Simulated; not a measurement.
# linear Sb chain: one bond drawn out, part 2 of 4

Aim: how does the conductance of a linear Sb chain fall as one bond is opened?

DFT LDA, plane waves, PAW; relaxation of a chain's period (the session's first sound run).

So far. Step 2 (The relaxed wire): The cell's length comes to 2.654 Å with no moment.

## (3) The perfect wire

This step: DFT LDA, plane waves, PAW; channels and complex bands of a perfect chain.

At the relaxed period the Bloch states of the perfect chain are found at each energy: those that move forward count the open channels, and those that decay describe how a disturbance dies away inside the wire itself. An energy step of 0.035 eV is under the 0.039 eV that the program asks for its thermal average at 300 K.

input.yaml

```yaml
crystal:
  lattice:
    - [7.5, 0.0, 0.0]
    - [0.0, 7.5, 0.0]
    - [0.0, 0.0, 2.6541898471]
  atoms:
    - { symbol: Sb, position: [0.5, 0.5, 0.0] }
kpoints:
  mp_grid: { grid: [1, 1, 31] }
scf:
  occupations: { method: fermi_dirac, width: 0.05 }
hamiltonian:
  xc: lda
output:
  transmission:
    e_range: [-2, 2]
    de: 0.035
    kmesh: [1, 1]
    reduced_basis: true
    leads: [[0, 0]]
```

Run with:

```console
dft run input.yaml --threads 4 --pin off --max-ram 8192MiB --backend cpu --events-out ev --progress --plain --runs-dir out
```

Numbers of over 12 decimals in the logs are rounded to 6 here.

The program printed:

```text
[...]
Crystal: 1 atoms, lattice volume = 149.298 Å³
Basis set: ecut = 420 eV, 3009 PW (Γ)
Bands: 12, of which v1, the nominal top of the filled ones, is band 8 counted from 1 (7 counted from 0)
Symmetry: 16 space group operations
[...]
k-points: 16 of 31
[...]
SCF iter   1: F=—  HF=-6334.337163 eV  |F-HF|=—  |Δ(HF+E_count)|=         —  Δρ=3.88e-3  dr2=2.00e-2  ethr=1.77e-3  ⟨swp⟩=6.2  Hψ=1382  notcnv=0
[...]
SCF iter   6: F=-6334.330837 eV  HF=-6334.330837 eV  |F-HF|=4.28e-9  |Δ(HF+E_count)|=   1.43e-7  Δρ=2.39e-6  dr2=1.75e-8  ethr=6.67e-10  ⟨swp⟩=5.2  Hψ=785  notcnv=0
SCF 1 converged in 6 iterations: F = -6334.330837 eV  dr2 = 1.75e-8
[...]
transmission: 4 of 24 steps passed
transmission: 8 of 24 steps passed
[...]
transmission: 24 of 24 steps passed
SCF converged after 6 iterations
Free energy (F): -6334.330837 eV
[...]
Internal energy: -6334.318871 eV  (E = F + TS)
E sigma→0 (E₀):  -6334.324854 eV
Entropy (-TS):   -0.011966 eV (-11.966 meV/atom)
Fermi energy:    -2.095793 eV
[...]
--- Band table (eV; the first three rows and the last of 16) ---
  k-point 0: bands = [... 4 lower, -30.6904, -12.8522, -3.9766, -3.9766, 1.2566, 2.6404, 3.7372, 4.6235]
  k-point 1: bands = [... 4 lower, -30.6928, -12.8298, -3.9521, -3.9521, 1.2778, 2.6621, 3.7584, 4.6460]
  k-point 2: bands = [... 4 lower, -30.7001, -12.7625, -3.8788, -3.8788, 1.3413, 2.7271, 3.8220, 4.7135]
  k-point 15: bands = [... 4 lower, -30.5608, -7.7363, -6.3792, 0.0450, 0.0450, 4.2798, 4.2798, 6.1262]
--- Transmission ---
  basis      : 497 plane waves across, 4 finite elements along
  points     : 1, standing for a mesh of 1 x 1
  filling    : by the input's occupations and mesh, since the crystals that have channels conduct as metals do. If one of these is a semiconductor, that mesh has misplaced its level
  energies   : 115 from -2.000000 to 1.990000 eV about the Fermi level, 0.035000 eV apart; the leads are filled to 0.000000 eV, and channels, transmission and decay are at -0.005000 eV
  crystal 0  : Sb1, at the sites [0, 0], period 2.6542 Å: whole cells are its period
    offset         : up to 0.0000 Å between an atom of the period and one for which it stands
    filled         : 34.7 meV over the level at which it is neutral
    channels       : 3.000000e0 a spin
    conductance    : 4.1323e14 S/m² at 300 K; may be off by some 0.0 % by where its bands' edges are placed, 0.0 % from the distance to neutral
```

Elapsed: 11 s, on 4 threads of Intel Xeon Platinum 8375C at 2.90GHz (Ice Lake), shared host; peak memory 0.54 GiB; 37 s of CPU time.

Reading the cycles: dr2 is the Hartree energy of the density residual (eV), the measure of convergence; HF is the Harris–Foulkes estimate of the energy, which meets the free energy F at convergence.

Numbers from this step:

* channels at the energy nearest the Fermi level, one spin: 3
* conductance of the lead as this run defines it: 3.000 G₀
* band gap: 0 eV

Open channels of the lead, one spin against energy, zero at the Fermi level:

| energy (eV) | open channels of the lead, one spin |
| --- | --- |
| -2.0000 | 1 |
| -1.7550 | 3 |
| -1.5100 | 3 |
| -1.2650 | 3 |
| -0.9850 | 3 |
| -0.7400 | 3 |
| -0.4950 | 3 |
| -0.2500 | 3 |
| -0.0050 | 3 |
| 0.2400 | 3 |
| 0.4850 | 3 |
| 0.7650 | 3 |
| 1.0100 | 3 |
| 1.2550 | 3 |
| 1.5000 | 3 |
| 1.7450 | 3 |

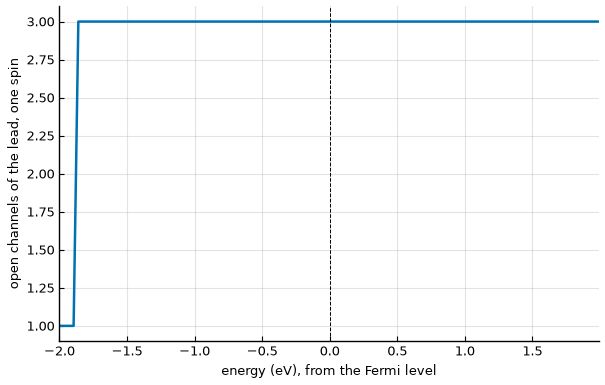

Open channels of the lead, one spin against energy.

The slowest values at each energy, most degenerate partners merged, listed up to 1.5 1/Å. The Im kz of the slowest decaying states by energy, zero at the Fermi level:

| energy (eV) | decay 1 (Å⁻¹) | decay 2 (Å⁻¹) | decay 3 (Å⁻¹) | decay 4 (Å⁻¹) |
| --- | --- | --- | --- | --- |
| -2.0000 | 0.168 | 1.20 | 1.35 | 1.46 |
| -1.7550 | 1.18 | 1.32 | 1.44 | 1.45 |
| -1.5100 | 1.15 | 1.30 | 1.42 | 1.42 |
| -1.2650 | 1.12 | 1.27 | 1.40 | 1.40 |
| -0.9850 | 1.08 | 1.24 | 1.37 | 1.38 |
| -0.7400 | 1.05 | 1.21 | 1.34 | 1.36 |
| -0.4950 | 1.02 | 1.19 | 1.32 | 1.34 |
| -0.2500 | 0.988 | 1.16 | 1.29 | 1.31 |
| -0.0050 | 0.954 | 1.13 | 1.27 | 1.29 |
| 0.2400 | 0.919 | 1.10 | 1.24 | 1.27 |
| 0.4850 | 0.882 | 1.07 | 1.21 | 1.25 |
| 0.7650 | 0.838 | 1.03 | 1.18 | 1.22 |
| 1.0100 | 0.797 | 1.00 | 1.15 | 1.19 |
| 1.2550 | 0.754 | 0.967 | 1.12 | 1.17 |
| 1.5000 | 0.709 | 0.933 | 1.09 | 1.14 |
| 1.7450 | 0.661 | 0.897 | 1.06 | 1.12 |

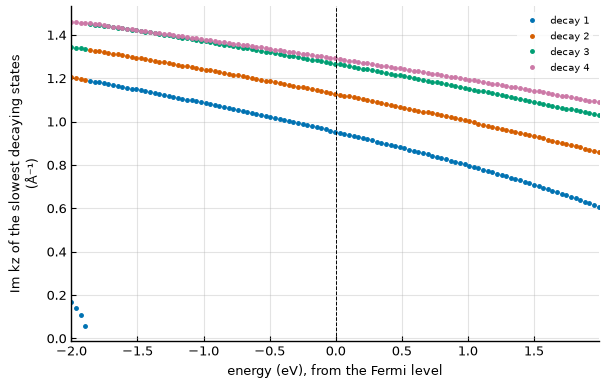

Im kz of the slowest decaying states against energy.

By hand: the program gives 4.1323 × 10^14 S/m² over the cell's cross-section of 56.25 Å² = 5.625 × 10^-19 m², so one cell conducts 2.324 × 10^-4 S. Divided by G0 = 2e²/h = 7.748 × 10^-5 S this is 3.00 G0, a resistance of 4.30 kΩ.

At the computed energy nearest the Fermi level there are 3 channels a spin, and the thermal average gives 3.00 G₀.

## (4) Transmission, stretch of the bond -0.2 Å

This step: DFT LDA, plane waves, PAW; transmission of a junction in a chain.

System of this step: linear Sb chain. The cell holds 12 atoms: 12 Sb. Its edges and angles: a = 7.500 Å, b = 7.500 Å, c = 31.650 Å, α = 90.0°, β = 90.0°, γ = 90.0°. Vacuum lies along a and b. The structure's axis is c.

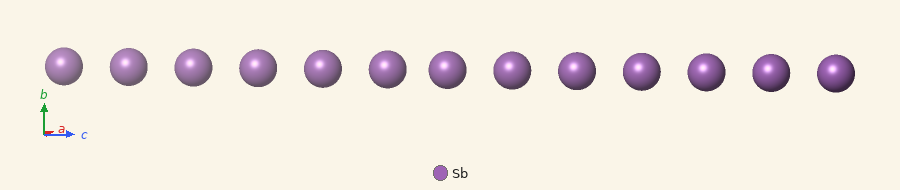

The cell of this step (antimony purple). Some periodic images of atoms are drawn too.

The cell is now read as a scatterer between two semi-infinite leads, named by two sites one period apart. The scattering states in its self-consistent potential are matched to the leads' states at each energy. One point across is taken, as for a wire in vacuum.

input.yaml

```yaml
crystal:
  lattice:
    - [7.5, 0.0, 0.0]
    - [0.0, 7.5, 0.0]
    - [0.0, 0.0, 31.6502781646]
  atoms:
    - { symbol: Sb, position: [0.5, 0.5, 0.0] }
    - { symbol: Sb, position: [0.5, 0.5, 0.083859922] }
    - { symbol: Sb, position: [0.5, 0.5, 0.167719843] }
    - { symbol: Sb, position: [0.5, 0.5, 0.251579765] }
    - { symbol: Sb, position: [0.5, 0.5, 0.335439687] }
    - { symbol: Sb, position: [0.5, 0.5, 0.419299608] }
    - { symbol: Sb, position: [0.5, 0.5, 0.49684047] }
    - { symbol: Sb, position: [0.5, 0.5, 0.580700392] }
    - { symbol: Sb, position: [0.5, 0.5, 0.664560313] }
    - { symbol: Sb, position: [0.5, 0.5, 0.748420235] }
    - { symbol: Sb, position: [0.5, 0.5, 0.832280157] }
    - { symbol: Sb, position: [0.5, 0.5, 0.916140078] }
kpoints:
  mp_grid: { grid: [1, 1, 4] }
scf:
  occupations: { method: fermi_dirac, width: 0.05 }
hamiltonian:
  xc: lda
output:
  transmission:
    e_range: [-2, 2]
    de: 0.035
    kmesh: [1, 1]
    reduced_basis: true
    leads: [[11, 0]]
  dos: { projected: true, e_range: [-4, 3] }
  write_potential: true
  write_density: true
  volumetric_format: npy
```

The program printed:

```text
[...]
Crystal: 12 atoms, lattice volume = 1780.328 Å³
Basis set: ecut = 420 eV, 34785 PW (Γ)
Bands: 108, of which v1, the nominal top of the filled ones, is band 90 counted from 1 (89 counted from 0)
Symmetry: 16 space group operations
[...]
k-points: 3 of 4
[...]
SCF iter   1: F=—  HF=-76011.885073 eV  |F-HF|=—  |Δ(HF+E_count)|=         —  Δρ=3.77e-3  dr2=2.09e-1  ethr=1.77e-3  ⟨swp⟩=6.0  Hψ=1164  notcnv=0  defer=8
[...]
SCF iter   8: F=-76011.841965 eV  HF=-76011.841965 eV  |F-HF|=1.14e-9  |Δ(HF+E_count)|=   1.02e-8  Δρ=5.31e-7  dr2=7.50e-9  ethr=5.56e-11  ⟨swp⟩=4.0  Hψ=779  notcnv=0
SCF 1 converged in 8 iterations: F = -76011.841965 eV  dr2 = 7.50e-9
[...]
transmission: 40 of 240 steps passed
transmission: 80 of 240 steps passed
[...]
transmission: 240 of 240 steps passed
WARN: The output density's exchange-correlation potential varies sharply where the density is thin. Do not read a vacuum level from v_tot or v_xc, or from such a field of the output density. On a cell that repeats whose density bears no net charge and no dipole along the vacuum's axis use v_es (v_loc + v_h of the components); under efield.dipole_correction with no amplitude use v_es + v_field, which holds any externa [...]
SCF converged after 8 iterations
Free energy (F): -76011.841965 eV
[...]
Internal energy: -76011.756734 eV  (E = F + TS)
E sigma→0 (E₀):  -76011.799350 eV
Entropy (-TS):   -0.085231 eV (-7.103 meV/atom)
Fermi energy:    -2.080097 eV
[...]
--- Band table (eV) ---
  k-point 0: bands = [... 86 lower, -2.5563, -2.4918, -2.4918, -2.2702, -2.1494, -1.5433, -1.5433, -1.4749, ... 14 higher]
  k-point 1: bands = [... 86 lower, -2.7437, -2.7437, -2.2881, -2.2881, -1.7800, -1.7800, -1.5357, -1.2326, ... 14 higher]
  k-point 2: bands = [... 86 lower, -2.9085, -2.9085, -2.0637, -2.0637, -2.0163, -2.0163, -0.9910, -0.9910, ... 14 higher]
--- Transmission ---
  basis      : 497 plane waves across, 40 finite elements along
  points     : 1, standing for a mesh of 1 x 1
[...]
crystal 0  : Sb1, at the sites [11, 0], period 2.6542 Å, over 31.85 Å; its Hamiltonian steps by up to 21.9 meV
[...]
filled         : 14.1 meV under the level at which it is neutral
    channels       : 3.000000e0 a spin
[...]
junction   : crystal 0 to crystal 0, -0.63 to 28.37 Å
    transmission   : 2.937251e0 a spin
    error estimate : 3.767824e-4 a spin from the reduction of the transverse basis, at the most 2.933058e-3 at -1.685000 eV
    conductance    : 4.0454e14 S/m² at 300 K (4.0453e14 on every other energy)
    error estimate : 0.0 % from the energy spacing and 0.0 % from band edges of the leads and from resonances (wavevectors taken as independent; lower de), 0.0 % from the reduction of the transverse basis, 0.0 % from the steps of its leads' Hamiltonians or their offsets (lay more layers), 0.0 % from the distance to neutral
    resistance     : 5.2054e-5 Ω µm² beyond half of each lead's own
```

It took 41 s on 4 threads; peak memory 2.9 GiB.

Numbers from this step:

```yaml
energy_at_zero_smearing: -76011.7993 eV
transmission_at_the_energy_nearest_the_fermi_level_one_spin: 2.937
step_of_the_lead_s_hamiltonian: 21.9 meV
conductance_of_the_junction: 2.937 G₀
```

The transmission, one spin by energy, zero at the Fermi level:

| energy (eV) | transmission, one spin |
| --- | --- |
| -2.0000 | 0.975 |
| -1.7550 | 1.87 |
| -1.5100 | 2.52 |
| -1.2650 | 2.70 |
| -0.9850 | 2.75 |
| -0.7400 | 2.80 |
| -0.4950 | 2.87 |
| -0.2500 | 2.92 |
| -0.0050 | 2.94 |
| 0.2400 | 2.93 |
| 0.4850 | 2.91 |
| 0.7650 | 2.89 |
| 1.0100 | 2.89 |
| 1.2550 | 2.89 |
| 1.5000 | 2.88 |
| 1.7450 | 2.84 |

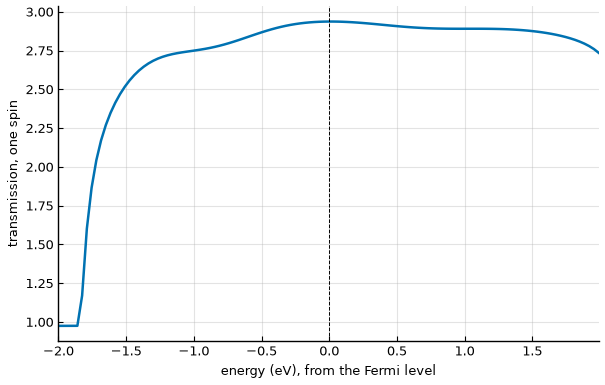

Transmission, one spin against energy.

Table of open channels of the lead, one spin by energy, zero at the Fermi level:

| energy (eV) | open channels of the lead, one spin |
| --- | --- |
| -2.000 | 1 |
| -1.510 | 3 |
| -0.985 | 3 |
| -0.495 | 3 |
| -0.005 | 3 |
| 0.485 | 3 |
| 1.010 | 3 |
| 1.500 | 3 |

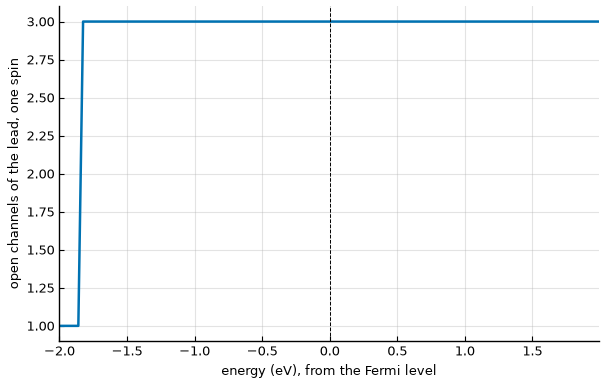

Open channels of the lead, one spin against energy.

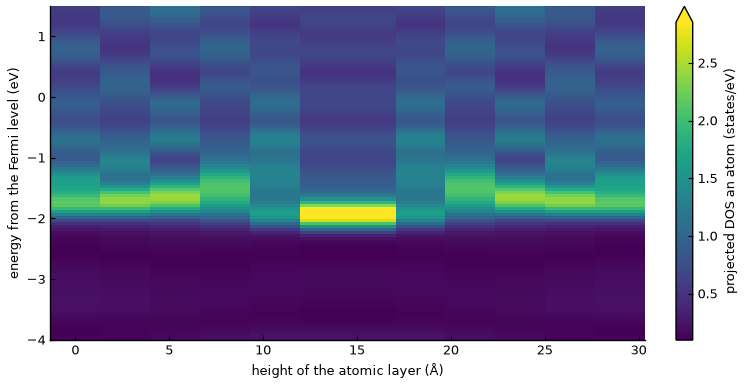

Projected DOS an atom over height of the atomic layer and energy from the Fermi level. Layers: Sb Sb Sb Sb Sb Sb Sb Sb Sb Sb Sb Sb (hydrogen named only where alone); broadened by a Gaussian of 0.15 eV, since few k-points sample the long cell.

By hand: the program gives 4.0454 × 10^14 S/m² over the cell's cross-section of 56.25 Å² = 5.625 × 10^-19 m², so one cell conducts 2.276 × 10^-4 S. Divided by G0 = 2e²/h = 7.748 × 10^-5 S this is 2.94 G0, a resistance of 4.39 kΩ.

The conductance is 2.94 G₀, with 3 channels a spin open in the lead. The lead's Hamiltonian steps by 21.9 meV, which the program lets pass, though it counts in the error estimate.

## (5) Transmission, stretch of the bond 0.3 Å

The bond is now opened by 0.3 Å, the other bonds kept.

The cell differs from the one that the last finished run ended in (c 31.650 → 32.150 Å).

input.yaml, the sections that differ from step 4:

```yaml
crystal:
  lattice:
    - [7.5, 0.0, 0.0]
    - [0.0, 7.5, 0.0]
    - [0.0, 0.0, 32.1502781646]
  atoms:
    - { symbol: Sb, position: [0.5, 0.5, 0.0] }
    - { symbol: Sb, position: [0.5, 0.5, 0.082555735] }
    - { symbol: Sb, position: [0.5, 0.5, 0.16511147] }
    - { symbol: Sb, position: [0.5, 0.5, 0.247667205] }
    - { symbol: Sb, position: [0.5, 0.5, 0.33022294] }
    - { symbol: Sb, position: [0.5, 0.5, 0.412778675] }
    - { symbol: Sb, position: [0.5, 0.5, 0.504665589] }
    - { symbol: Sb, position: [0.5, 0.5, 0.587221325] }
    - { symbol: Sb, position: [0.5, 0.5, 0.66977706] }
    - { symbol: Sb, position: [0.5, 0.5, 0.752332795] }
    - { symbol: Sb, position: [0.5, 0.5, 0.83488853] }
    - { symbol: Sb, position: [0.5, 0.5, 0.917444265] }
# kpoints, scf, hamiltonian, output: as in step 4
```

The program printed:

```text
[...]
Crystal: 12 atoms, lattice volume = 1808.453 Å³
Basis set: ecut = 420 eV, 35451 PW (Γ)
Bands: 108, of which v1, the nominal top of the filled ones, is band 90 counted from 1 (89 counted from 0)
Symmetry: 16 space group operations
[...]
k-points: 3 of 4
[...]
SCF iter   1: F=—  HF=-76011.977135 eV  |F-HF|=—  |Δ(HF+E_count)|=         —  Δρ=3.66e-3  dr2=2.62e-1  ethr=1.77e-3  ⟨swp⟩=6.3  Hψ=1138  notcnv=0  defer=9
[...]
SCF iter   8: F=-76011.924515 eV  HF=-76011.924515 eV  |F-HF|=1.37e-9  |Δ(HF+E_count)|=   2.39e-8  Δρ=5.17e-7  dr2=5.39e-9  ethr=5.56e-11  ⟨swp⟩=12.3  Hψ=1015  notcnv=0
SCF 1 converged in 8 iterations: F = -76011.924515 eV  dr2 = 5.39e-9
[...]
transmission: 41 of 246 steps passed
transmission: 82 of 246 steps passed
[...]
transmission: 246 of 246 steps passed
[...]
SCF converged after 8 iterations
Free energy (F): -76011.924515 eV
[...]
Internal energy: -76011.853389 eV  (E = F + TS)
E sigma→0 (E₀):  -76011.888952 eV
Entropy (-TS):   -0.071126 eV (-5.927 meV/atom)
Fermi energy:    -2.140668 eV
[...]
--- Band table (eV) ---
  k-point 0: bands = [... 86 lower, -2.6002, -2.5172, -2.4954, -2.4954, -2.3262, -1.6355, -1.6355, -1.5274, ... 14 higher]
  k-point 1: bands = [... 86 lower, -2.7574, -2.7574, -2.3214, -2.3214, -1.8400, -1.8400, -1.7724, -1.3186, ... 14 higher]
  k-point 2: bands = [... 86 lower, -2.8944, -2.8944, -2.1261, -2.1261, -2.0466, -2.0466, -1.2085, -1.1112, ... 14 higher]
--- Transmission ---
  basis      : 497 plane waves across, 41 finite elements along
  points     : 1, standing for a mesh of 1 x 1
[...]
filled         : 0.2 meV over the level at which it is neutral
    channels       : 3.000000e0 a spin
[...]
junction   : crystal 0 to crystal 0, -0.63 to 28.87 Å
    transmission   : 2.814190e0 a spin
[...]
conductance    : 3.8750e14 S/m² at 300 K (3.8749e14 on every other energy)
[...]
resistance     : 1.6074e-4 Ω µm² beyond half of each lead's own
```

Elapsed: 48 s, on 4 threads; peak memory 3 GiB; 2.9 min of CPU time.

This step gave:

```yaml
energy_at_zero_smearing: -76011.8890 eV
transmission_at_the_energy_nearest_the_fermi_level_one_spin: 2.814
step_of_the_lead_s_hamiltonian: 29.3 meV
conductance_of_the_junction: 2.813 G₀
```

Table of transmission, one spin by energy, zero at the Fermi level:

| energy (eV) | transmission, one spin |
| --- | --- |
| -2.0000 | 0.932 |
| -1.7550 | 1.40 |
| -1.5100 | 2.01 |
| -1.2650 | 2.32 |
| -0.9850 | 2.42 |
| -0.7400 | 2.48 |
| -0.4950 | 2.62 |
| -0.2500 | 2.76 |
| -0.0050 | 2.81 |
| 0.2400 | 2.80 |
| 0.4850 | 2.75 |
| 0.7650 | 2.72 |
| 1.0100 | 2.72 |
| 1.2550 | 2.72 |
| 1.5000 | 2.68 |
| 1.7450 | 2.60 |

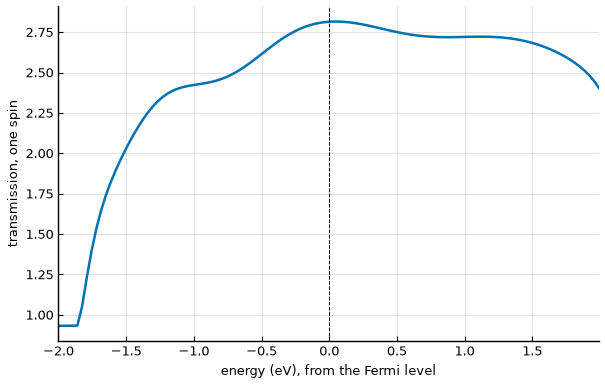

Transmission, one spin against energy.

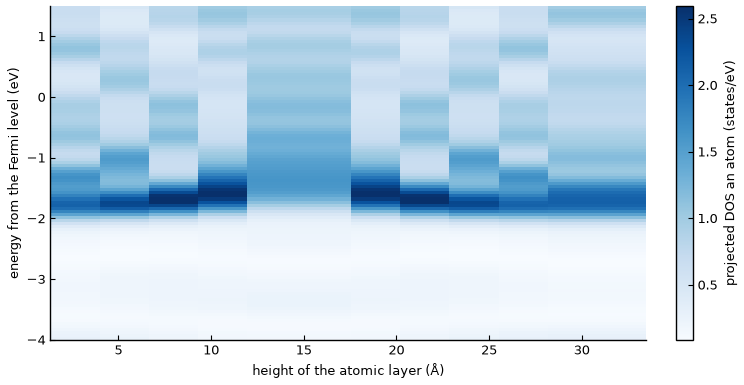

Projected DOS an atom over height of the atomic layer and energy from the Fermi level. Layers: Sb Sb Sb Sb Sb Sb Sb Sb Sb Sb Sb Sb (hydrogen named only where alone); broadened by a Gaussian of 0.15 eV, since few k-points sample the long cell.

The conductance is 2.81 G₀, with 3 channels a spin open in the lead. The conductance is 0.96 times that of the last run that gave one. The lead's Hamiltonian steps by 29.3 meV, which the program calls too much for a lead.

[end of part 2 of 4]

[Logs are printed without paths, hosts, clocks, repeated set-up lines and the standing remarks that a program may print on its own settings, such as how far it seeks lower states.]

[Hosts, paths, dates, database ids (printed as entryN), source tags and the programs' standing remarks are cut or masked in the printed files.]
